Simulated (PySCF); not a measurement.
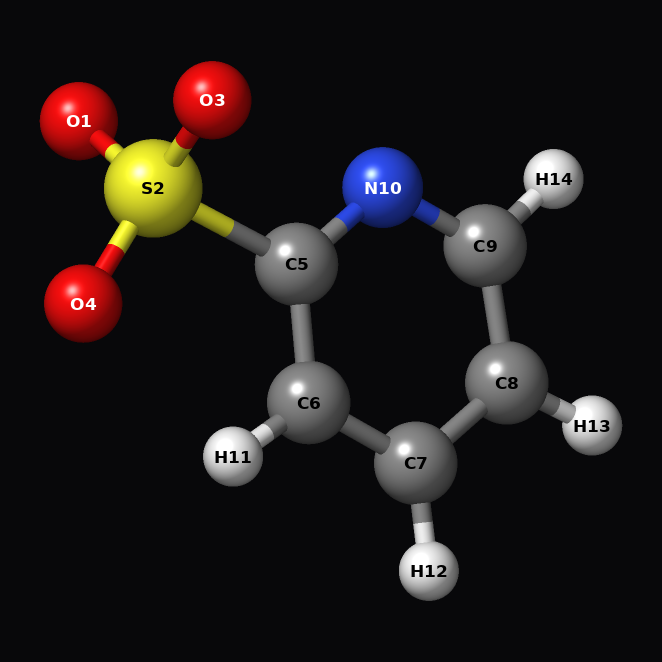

Every bond is drawn as one stick. The species has charge −1 and is a spin singlet. Computed geometry: GFN2-xTB optimisation. No frequency run is at hand to confirm it as a minimum. Method: PBE0/pcSseg-1 (PySCF 2.14.0).

Which bond has the lowest Mayer bond order?

Answer. S2–C5, 0.81, at 1.831 Å.

List the Mayer bond orders of O1–S2, S2–O4, S2–C5, C5–C6, C5–N10, C6–C7, C6–H11, C7–C8, C7–H12, C8–C9, C8–H13, C9–N10, C9–H14 (one bond of each equivalent set).

```csv
bond,Mayer order,length (Å)
O1–S2,1.69,1.457
S2–O4,1.63,1.464
S2–C5,0.81,1.831
C5–C6,1.30,1.387
C5–N10,1.44,1.319
C6–C7,1.43,1.383
C6–H11,0.95,1.078
C7–C8,1.40,1.389
C7–H12,0.98,1.084
C8–C9,1.40,1.386
C8–H13,0.97,1.082
C9–N10,1.51,1.324
C9–H14,0.98,1.085
```

Time and hardware: the PBE0/pcSseg-1 NMR shielding run behind this (14 atoms in its input) took 35 s of wall time on one thread (processor not recorded).
